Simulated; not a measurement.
# Geometry relaxation of LaBi2Au (part 1 of 2)

LaBi2Au (P4/nmm, 8 atoms in the cell), computed with DFT PBEsol, scalar-relativistic, plane waves, PAW, no spin polarisation.

The structure was built on a prototype by a generator; it need not be a known phase.

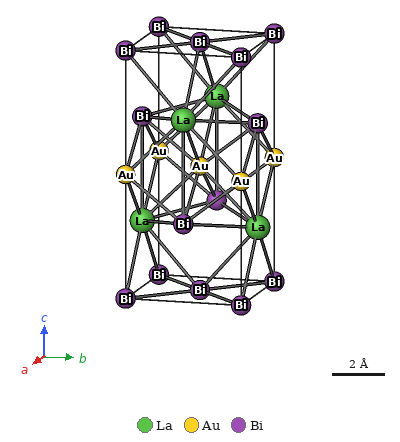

Fig. 1: The structure as given in the input (ball-and-stick view of the cell of the calculation, seen slightly off an axis). An atom can appear more than once, as a periodic image.

Input file:
```yaml
crystal:
  lattice:
    - [4.6728247727, 0.0, 0.0]
    - [0.0, 4.6728247727, 0.0]
    - [0.0, 0.0, 9.8553877578]
  atoms:
    - { symbol: La, position: [0.5, 0.0, 0.2664132861] }
    - { symbol: La, position: [0.0, 0.5, 0.7335867139] }
    - { symbol: Au, position: [0.0, 0.0, 0.5] }
    - { symbol: Au, position: [0.5, 0.5, 0.5] }
    - { symbol: Bi, position: [0.0, 0.0, 0.0] }
    - { symbol: Bi, position: [0.5, 0.5, 0.0] }
    - { symbol: Bi, position: [0.5, 0.0, 0.6861536726] }
    - { symbol: Bi, position: [0.0, 0.5, 0.3138463274] }
basis:
  ecutwfc: 420
kpoints:
  mp_grid: { grid: [8, 8, 4] }
hamiltonian:
  xc: pbesol
scf:
  occupations: { method: gaussian, width: 0.05 }
output:
  forces: true
  stress: true
  eigenvalues: true
relax:
  adjacent_minimum: "off"
  f_tol: 0.005
  max_steps: 80
  cell: { stress_tol: 0.05 }
```

Run on 8 threads of Arm Neoverse V2, 24 GiB of memory available, shared host.

Launched with:
```bash
dft run input.yaml --threads 8 --pin off --max-ram 14336MiB --backend cpu --events-out ev --progress --plain --runs-dir out
```

The program's output:
```
Engine: dft, aarch64-unknown-linux-gnu
Pseudopotentials: kind: paw
Pseudopotential: La, paw, valence charge 11, recommended cutoff 420 eV (normal), La.paw
Pseudopotential: Au, paw, valence charge 19, recommended cutoff 420 eV (normal), Au.paw
Pseudopotential: Bi, paw, valence charge 15, recommended cutoff 420 eV (normal), Bi.paw
Functional definition: PBEsol
  exchange = pbesol_x
  correlation = pbesol_c
Crystal: 8 atoms, lattice volume = 215.195 Å³
Basis set: ecut = 420 eV, 4153 PW (Γ), exchange–correlation on 64×64×144 points (8 copies of the dense FFT grid, shifted against one another)
Bands: 72, of which v1, the nominal top of the filled ones, is band 60 counted from 1 (59 counted from 0)
Symmetry: 16 space group operations
Space group: P4/nmm (ITA 129), of the structure as read, at distance tolerance 6.0e-5 Å
k-points: 45 of 256
Non-local potential: La, projectors of the file, l = 0: 3, l = 1: 2, l = 2: 2, l = 3: 3
Non-local potential: Au, projectors of the file, l = 0: 3, l = 1: 2, l = 2: 2, l = 3: 1
Non-local potential: Bi, projectors of the file, l = 0: 2, l = 1: 2, l = 2: 2, l = 3: 2
PAW form: soft (Blöchl's): semilocal exchange-correlation on the pseudo side does not see the compensation charge
PAW frozen core: La, regenerated for the run's functional, and the local potential with it (the file was generated under x = pbe(κ = 0.804, μ = 0.2195149727645171), c = pbe(β = 0.06672455060314922))
PAW frozen core: Au, regenerated for the run's functional, and the local potential with it (the file was generated under x = pbe(κ = 0.804, μ = 0.2195149727645171), c = pbe(β = 0.06672455060314922))
PAW frozen core: Bi, regenerated for the run's functional, and the local potential with it (the file was generated under x = pbe(κ = 0.804, μ = 0.2195149727645171), c = pbe(β = 0.06672455060314922))
PAW one-centre angular grid: La, 590 points (default); XC on 64 Gauss nodes
PAW one-centre angular grid: Au, 590 points (default); XC on 64 Gauss nodes
PAW one-centre angular grid: Bi, 590 points (default); XC on 64 Gauss nodes
Initial density: superposition of atomic densities (neutral atoms: chi_scale 0, normalization atom), corrected by the library's trained network
Initial wavefunctions: pseudopotential atomic-orbital guess
Functional: x = pbesol(κ = 0.804, μ = 0.12345679012345678), c = pbesol(β = 0.046)
SCF iter   1: F=—  HF=-87310.225716 eV  |F-HF|=—  |Δ(HF+E_count)|=         —  Δρ=3.96e-3  dr2=1.76e-1  ethr=1.77e-3  ⟨swp⟩=7.1  Hψ=11831  notcnv=0
preconditioner: auto → Kerker (q_TF=auto, 2.475 Å⁻¹)  [metal: Δε(μ)=0.016 eV  Ē_g=14.848 eV  σ=0.050 eV  W_gap=0.18  n_scr=54 (ndim 8)  ℏωp=25.3 eV  f_vac=0.000  D(μ)=4.60/eV (n_scr^D=30)]
SCF iter   2: F=—  HF=-87310.219711 eV  |F-HF|=—  |Δ(HF+E_count)|=   6.01e-3  Δρ=1.91e-3  dr2=4.95e-2  ethr=1.46e-4  ⟨swp⟩=2.1  Hψ=5331  notcnv=0  defer=12
preconditioner: auto → Resta (q_TF=auto, 2.475 Å⁻¹)  ε∞=3.9  [insulator: Δε(μ)=0.050 eV  Ē_g=14.863 eV  σ=0.050 eV  W_gap=0.52  n_scr=54 (ndim 8)  ℏωp=25.3 eV  f_vac=0.000  D(μ)=3.23/eV (n_scr^D=16)  ε∞_Penn≈3.9]
SCF iter   3: F=—  HF=-87310.214266 eV  |F-HF|=—  |Δ(HF+E_count)|=   5.45e-3  Δρ=4.94e-4  dr2=8.32e-4  ethr=4.12e-5  ⟨swp⟩=2.5  Hψ=3639  notcnv=0  defer=12
SCF iter   4: F=—  HF=-87310.214192 eV  |F-HF|=—  |Δ(HF+E_count)|=   7.36e-5  Δρ=2.08e-4  dr2=2.14e-4  ethr=6.93e-7  ⟨swp⟩=2.0  Hψ=5776  notcnv=0  defer=14
SCF iter   5: F=—  HF=-87310.214173 eV  |F-HF|=—  |Δ(HF+E_count)|=   1.87e-5  Δρ=5.84e-5  dr2=2.32e-5  ethr=1.78e-7  ⟨swp⟩=2.0  Hψ=3919  notcnv=0  defer=12
SCF iter   6: F=—  HF=-87310.214359 eV  |F-HF|=—  |Δ(HF+E_count)|=   1.86e-4  Δρ=1.78e-5  dr2=9.42e-7  ethr=1.93e-8  ⟨swp⟩=2.0  Hψ=4975  notcnv=0  defer=258
SCF iter   7: F=-87310.214359 eV  HF=-87310.214359 eV  |F-HF|=1.81e-8  |Δ(HF+E_count)|=   7.42e-8  Δρ=3.73e-6  dr2=4.63e-8  ethr=8.33e-11  ⟨swp⟩=13.1  Hψ=20176  notcnv=0
SCF 1 converged in 7 iterations: F = -87310.214359 eV  dr2 = 4.63e-8
  greatest PAW one-centre occupation: 1.001 electrons in one spin orbital (limit 2), on the Au atom at site 3 (counted from 0), in its partial waves of l = 0
relax step   1: F+E_penalty+E_count = -87310.21435868 eV  Δ(F+E_penalty+E_count) = +0.000e0 eV  max|allowed force component| = 2.007e-2 eV/Å  Δτ_max = 0.0000 Å  P = +0.118 GPa  Ω = 215.195 Å³  (7 SCF iters, dr2 threshold 1.00e-7 eV, accepted)
Crystal: 8 atoms, lattice volume = 215.871 Å³
Basis set: ecut = 420 eV, 4169 PW (Γ), exchange–correlation on 64×64×144 points (8 copies of the dense FFT grid, shifted against one another)
Initial density: handed on by an earlier stage of this run
Initial wavefunctions: those handed on with the density
iter 1 solved again at ethr=2.34e-6 eV; its pass at ethr=3.10e-3 eV (dr2=2.80e-3 eV) is discarded
SCF iter   1: F=—  HF=-87310.215675 eV  |F-HF|=—  |Δ(HF+E_count)|=         —  Δρ=4.88e-4  dr2=2.91e-3  ethr=2.34e-6  ⟨swp⟩=2.7  Hψ=15623  notcnv=0
preconditioner: auto → Kerker (q_TF=auto, 2.474 Å⁻¹)  [metal: Δε(μ)=0.024 eV  Ē_g=14.874 eV  σ=0.050 eV  W_gap=0.26  n_scr=54 (ndim 8)  ℏωp=25.3 eV  f_vac=0.000  D(μ)=1.77/eV (n_scr^D=2)]
SCF iter   2: F=—  HF=-87310.215394 eV  |F-HF|=—  |Δ(HF+E_count)|=   2.81e-4  Δρ=2.54e-4  dr2=1.07e-3  ethr=2.34e-6  ⟨swp⟩=1.8  Hψ=3976  notcnv=0
SCF iter   3: F=—  HF=-87310.215256 eV  |F-HF|=—  |Δ(HF+E_count)|=   1.38e-4  Δρ=1.03e-4  dr2=2.73e-4  ethr=8.94e-7  ⟨swp⟩=1.9  Hψ=4105  notcnv=0
SCF iter   4: F=—  HF=-87310.215216 eV  |F-HF|=—  |Δ(HF+E_count)|=   3.96e-5  Δρ=4.61e-5  dr2=1.64e-5  ethr=2.28e-7  ⟨swp⟩=2.1  Hψ=4385  notcnv=0
SCF iter   5: F=—  HF=-87310.215403 eV  |F-HF|=—  |Δ(HF+E_count)|=   1.87e-4  Δρ=1.59e-5  dr2=1.17e-6  ethr=1.37e-8  ⟨swp⟩=2.0  Hψ=5196  notcnv=0
SCF iter   6: F=-87310.215403 eV  HF=-87310.215403 eV  |F-HF|=4.26e-8  |Δ(HF+E_count)|=   1.31e-7  Δρ=3.29e-6  dr2=6.75e-8  ethr=2.08e-10  ⟨swp⟩=9.8  Hψ=19085  notcnv=0
SCF 2 converged in 6 iterations: F = -87310.215403 eV  dr2 = 6.75e-8
relax step   2: F+E_penalty+E_count = -87310.21540279 eV  Δ(F+E_penalty+E_count) = -1.044e-3 eV  max|allowed force component| = 1.826e-2 eV/Å  Δτ_max = 0.0068 Å  P = -0.056 GPa  Ω = 215.871 Å³  energy of the carried Pulay correction = -1.071e-4 eV  (6 SCF iters, dr2 threshold 2.49e-7 eV, accepted)
Crystal: 8 atoms, lattice volume = 215.724 Å³
Basis set: ecut = 420 eV, 4177 PW (Γ), exchange–correlation on 64×64×144 points (8 copies of the dense FFT grid, shifted against one another)
iter 1 solved again at ethr=2.28e-6 eV; its pass at ethr=3.10e-3 eV (dr2=2.74e-3 eV) is discarded
SCF iter   1: F=—  HF=-87310.215917 eV  |F-HF|=—  |Δ(HF+E_count)|=         —  Δρ=3.55e-4  dr2=2.91e-3  ethr=2.28e-6  ⟨swp⟩=2.7  Hψ=14984  notcnv=0
preconditioner: auto → Kerker (q_TF=auto, 2.474 Å⁻¹)  [metal: Δε(μ)=0.038 eV  Ē_g=14.863 eV  σ=0.050 eV  W_gap=0.41  n_scr=54 (ndim 8)  ℏωp=25.3 eV  f_vac=0.000  D(μ)=1.90/eV (n_scr^D=2)]
SCF iter   2: F=—  HF=-87310.215744 eV  |F-HF|=—  |Δ(HF+E_count)|=   1.73e-4  Δρ=2.11e-4  dr2=1.31e-3  ethr=2.28e-6  ⟨swp⟩=1.2  Hψ=3258  notcnv=0
SCF iter   3: F=—  HF=-87310.215583 eV  |F-HF|=—  |Δ(HF+E_count)|=   1.60e-4  Δρ=1.11e-4  dr2=2.09e-4  ethr=1.09e-6  ⟨swp⟩=2.0  Hψ=3971  notcnv=0
SCF iter   4: F=—  HF=-87310.215552 eV  |F-HF|=—  |Δ(HF+E_count)|=   3.16e-5  Δρ=4.48e-5  dr2=1.47e-5  ethr=1.74e-7  ⟨swp⟩=2.0  Hψ=5218  notcnv=0
SCF iter   5: F=—  HF=-87310.215727 eV  |F-HF|=—  |Δ(HF+E_count)|=   1.75e-4  Δρ=1.50e-5  dr2=8.65e-7  ethr=1.23e-8  ⟨swp⟩=2.0  Hψ=4741  notcnv=0
SCF iter   6: F=—  HF=-87310.215727 eV  |F-HF|=—  |Δ(HF+E_count)|=   9.85e-8  Δρ=4.25e-6  dr2=5.70e-8  ethr=7.21e-10  ⟨swp⟩=2.0  Hψ=5743  notcnv=0
SCF iter   7: F=-87310.215727 eV  HF=-87310.215727 eV  |F-HF|=2.82e-9  |Δ(HF+E_count)|=   8.16e-9  Δρ=9.69e-7  dr2=5.26e-9  ethr=1.74e-11  ⟨swp⟩=9.0  Hψ=17637  notcnv=0
SCF 3 converged in 7 iterations: F = -87310.215727 eV  dr2 = 5.26e-9
relax step   3: F+E_penalty+E_count = -87310.21572701 eV  Δ(F+E_penalty+E_count) = -3.242e-4 eV  max|allowed force component| = 1.132e-2 eV/Å  Δτ_max = 0.0045 Å  P = +0.001 GPa  Ω = 215.724 Å³  energy of the carried Pulay correction = -8.390e-5 eV  (7 SCF iters, dr2 threshold 2.08e-8 eV, accepted)
Crystal: 8 atoms, lattice volume = 215.809 Å³
iter 1 solved again at ethr=1.75e-6 eV; its pass at ethr=3.10e-3 eV (dr2=2.10e-3 eV) is discarded
SCF iter   1: F=—  HF=-87310.215788 eV  |F-HF|=—  |Δ(HF+E_count)|=         —  Δρ=2.93e-4  dr2=2.22e-3  ethr=1.75e-6  ⟨swp⟩=2.8  Hψ=14346  notcnv=0
preconditioner: auto → Kerker (q_TF=auto, 2.474 Å⁻¹)  [metal: Δε(μ)=0.040 eV  Ē_g=14.863 eV  σ=0.050 eV  W_gap=0.42  n_scr=54 (ndim 8)  ℏωp=25.3 eV  f_vac=0.000  D(μ)=1.98/eV (n_scr^D=4)]
SCF iter   2: F=—  HF=-87310.215669 eV  |F-HF|=—  |Δ(HF+E_count)|=   1.20e-4  Δρ=1.88e-4  dr2=1.14e-3  ethr=1.75e-6  ⟨swp⟩=1.0  Hψ=3242  notcnv=0
SCF iter   3: F=—  HF=-87310.215526 eV  |F-HF|=—  |Δ(HF+E_count)|=   1.43e-4  Δρ=5.81e-5  dr2=6.28e-5  ethr=9.51e-7  ⟨swp⟩=2.0  Hψ=5181  notcnv=0
SCF iter   4: F=—  HF=-87310.215460 eV  |F-HF|=—  |Δ(HF+E_count)|=   6.62e-5  Δρ=2.43e-5  dr2=1.99e-6  ethr=5.23e-8  ⟨swp⟩=2.0  Hψ=4316  notcnv=0
SCF iter   5: F=—  HF=-87310.215696 eV  |F-HF|=—  |Δ(HF+E_count)|=   2.36e-4  Δρ=7.08e-6  dr2=1.68e-7  ethr=1.66e-9  ⟨swp⟩=2.0  Hψ=5583  notcnv=0
SCF iter   6: F=—  HF=-87310.215696 eV  |F-HF|=—  |Δ(HF+E_count)|=   1.14e-8  Δρ=1.92e-6  dr2=2.64e-8  ethr=1.40e-10  ⟨swp⟩=2.0  Hψ=5247  notcnv=0
SCF iter   7: F=-87310.215696 eV  HF=-87310.215696 eV  |F-HF|=8.15e-10  |Δ(HF+E_count)|=   3.17e-9  Δρ=7.29e-7  dr2=1.89e-9  ethr=6.67e-12  ⟨swp⟩=8.6  Hψ=16965  notcnv=0
SCF 4 converged in 7 iterations: F = -87310.215696 eV  dr2 = 1.89e-9
relax step   4: F+E_penalty+E_count = -87310.21569591 eV  Δ(F+E_penalty+E_count) = +3.110e-5 eV  max|allowed force component| = 1.447e-2 eV/Å  Δτ_max = 0.0057 Å  P = -0.054 GPa  Ω = 215.809 Å³  energy of the carried Pulay correction = -9.734e-5 eV  (7 SCF iters, dr2 threshold 8.00e-9 eV, rejected (line search))
Crystal: 8 atoms, lattice volume = 215.686 Å³
iter 1 solved again at ethr=3.14e-7 eV; its pass at ethr=3.10e-3 eV (dr2=3.76e-4 eV) is discarded
SCF iter   1: F=—  HF=-87310.215637 eV  |F-HF|=—  |Δ(HF+E_count)|=         —  Δρ=1.45e-4  dr2=4.06e-4  ethr=3.14e-7  ⟨swp⟩=2.7  Hψ=14556  notcnv=0
preconditioner: auto → Kerker (q_TF=auto, 2.474 Å⁻¹)  [metal: Δε(μ)=0.029 eV  Ē_g=14.862 eV  σ=0.050 eV  W_gap=0.32  n_scr=54 (ndim 8)  ℏωp=25.3 eV  f_vac=0.000  D(μ)=1.89/eV (n_scr^D=2)]
SCF iter   2: F=—  HF=-87310.215614 eV  |F-HF|=—  |Δ(HF+E_count)|=   2.24e-5  Δρ=8.86e-5  dr2=2.22e-4  ethr=3.14e-7  ⟨swp⟩=1.0  Hψ=3240  notcnv=0
SCF iter   3: F=—  HF=-87310.215590 eV  |F-HF|=—  |Δ(HF+E_count)|=   2.41e-5  Δρ=4.70e-5  dr2=1.81e-5  ethr=1.85e-7  ⟨swp⟩=2.0  Hψ=3889  notcnv=0
SCF iter   4: F=—  HF=-87310.215527 eV  |F-HF|=—  |Δ(HF+E_count)|=   6.26e-5  Δρ=1.77e-5  dr2=2.54e-6  ethr=1.51e-8  ⟨swp⟩=2.0  Hψ=5728  notcnv=0
SCF iter   5: F=—  HF=-87310.215772 eV  |F-HF|=—  |Δ(HF+E_count)|=   2.45e-4  Δρ=5.26e-6  dr2=9.49e-8  ethr=2.12e-9  ⟨swp⟩=2.0  Hψ=3742  notcnv=0
SCF iter   6: F=—  HF=-87310.215772 eV  |F-HF|=—  |Δ(HF+E_count)|=   1.00e-8  Δρ=1.73e-6  dr2=1.14e-8  ethr=7.91e-11  ⟨swp⟩=2.0  Hψ=5811  notcnv=0
SCF iter   7: F=—  HF=-87310.215772 eV  |F-HF|=—  |Δ(HF+E_count)|=   1.03e-9  Δρ=4.11e-7  dr2=7.54e-10  ethr=9.54e-12  ⟨swp⟩=2.0  Hψ=5101  notcnv=0
SCF iter   8: F=—  HF=-87310.215772 eV  |F-HF|=—  |Δ(HF+E_count)|=  2.91e-11  Δρ=1.79e-7  dr2=1.13e-10  ethr=1.00e-12  ⟨swp⟩=2.0  Hψ=5172  notcnv=0
SCF iter   9: F=-87310.215772 eV  HF=-87310.215772 eV  |F-HF|=1.46e-11  |Δ(HF+E_count)|=  1.46e-11  Δρ=4.60e-8  dr2=8.82e-12  ethr=1.00e-12  ⟨swp⟩=6.8  Hψ=15239  notcnv=0
SCF 5 converged in 9 iterations: F = -87310.215772 eV  dr2 = 8.82e-12
relax step   5: F+E_penalty+E_count = -87310.21577213 eV  Δ(F+E_penalty+E_count) = -4.512e-5 eV  max|allowed force component| = 9.908e-4 eV/Å  Δτ_max = 0.0028 Å  P = +0.003 GPa  Ω = 215.686 Å³  energy of the carried Pulay correction = -7.778e-5 eV  (9 SCF iters, accepted)
Initial wavefunctions: pseudopotential atomic-orbital guess (no wavefunctions were taken with the density)
iter 1 solved again at ethr=9.32e-7 eV; its pass at ethr=3.10e-3 eV (dr2=1.12e-3 eV) is discarded
SCF iter   1: F=—  HF=-87310.215641 eV  |F-HF|=—  |Δ(HF+E_count)|=         —  Δρ=7.26e-5  dr2=2.57e-7  ethr=9.32e-7  ⟨swp⟩=4.0  Hψ=22232  notcnv=0
eigensolver tolerance schedule: the retry pair's looser diagonalisation over-reported the residual by 4342.38 of it (diagonalisation noise at an unbounded share of the residual, at the tolerance the schedule requests for it); recorded, not acted on — ethr = c·dr2/N_el stays at c = 1.0e-1
preconditioner: auto → Kerker (q_TF=auto, 2.474 Å⁻¹)  [metal: Δε(μ)=0.032 eV  Ē_g=14.864 eV  σ=0.050 eV  W_gap=0.35  n_scr=54 (ndim 8)  ℏωp=25.3 eV  f_vac=0.000  D(μ)=1.91/eV (n_scr^D=2)]
SCF iter   2: F=—  HF=-87310.215846 eV  |F-HF|=—  |Δ(HF+E_count)|=   2.05e-4  Δρ=3.68e-5  dr2=6.65e-8  ethr=2.15e-10  ⟨swp⟩=3.7  Hψ=9415  notcnv=0
SCF iter   3: F=—  HF=-87310.215849 eV  |F-HF|=—  |Δ(HF+E_count)|=   2.92e-6  Δρ=1.90e-6  dr2=4.36e-9  ethr=5.54e-11  ⟨swp⟩=2.0  Hψ=4125  notcnv=0
SCF iter   4: F=—  HF=-87310.215849 eV  |F-HF|=—  |Δ(HF+E_count)|=   3.42e-9  Δρ=3.23e-7  dr2=2.09e-10  ethr=3.63e-12  ⟨swp⟩=2.0  Hψ=5923  notcnv=0
SCF iter   5: F=-87310.215849 eV  HF=-87310.215849 eV  |F-HF|=0.00e0  |Δ(HF+E_count)|=  5.82e-11  Δρ=9.92e-8  dr2=1.56e-11  ethr=1.00e-12  ⟨swp⟩=8.2  Hψ=16433  notcnv=0
SCF 6 converged in 5 iterations: F = -87310.215849 eV  dr2 = 1.56e-11
relax step   6: F+E_penalty+E_count = -87310.21584882 eV  Δ(F+E_penalty+E_count) = -7.669e-5 eV  max|allowed force component| = 9.813e-4 eV/Å  Δτ_max = 0.0000 Å  P = +0.002 GPa  Ω = 215.686 Å³  stress off target by 5.14e-3 GPa  SCF on the basis re-selected at this cell (its energy is not comparable with the rows above)  (5 SCF iters)
```

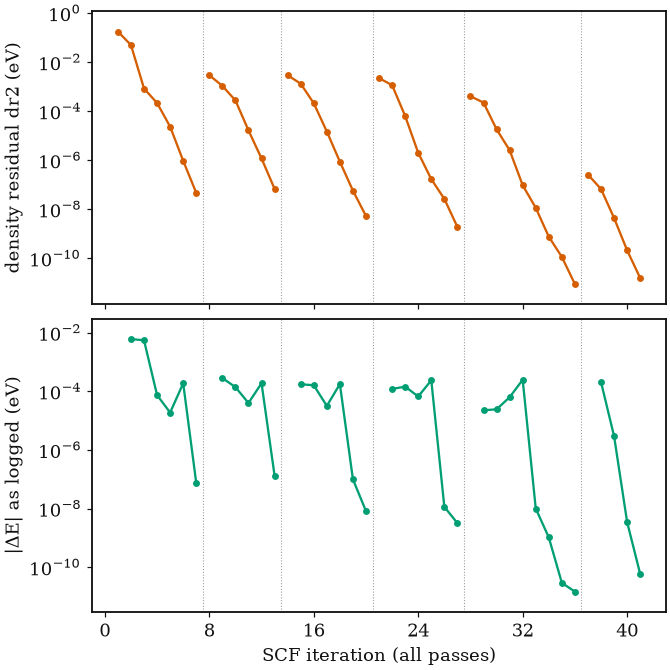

Fig. 2: Convergence of the self-consistent field: density residual dr2 and size of the energy change against the SCF iteration. The dotted lines part the SCF passes of the relaxation: geometry steps, rejected trials and re-solves on a re-selected basis. The 6 passes take 5 to 9 iterations each, 41 in all.

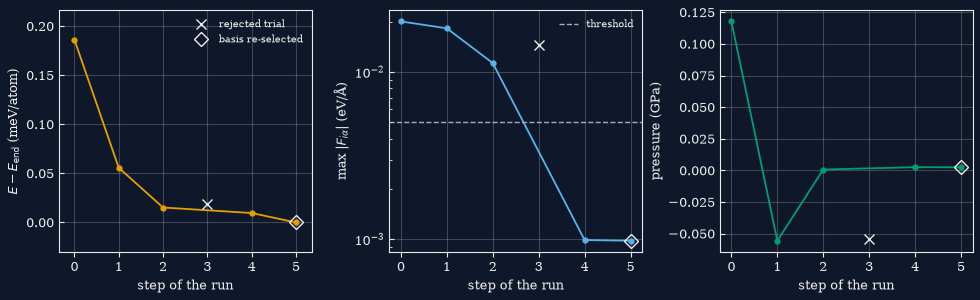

Fig. 3: Progress of the relaxation, step by step (the first geometry is step 0 here and step 1 in the log).

Run time: the PBEsol cell relaxation behind this (8 atoms in its input) needed 32 s on 8 threads of Arm Neoverse V2. The machine was shared, and the program was a development build.
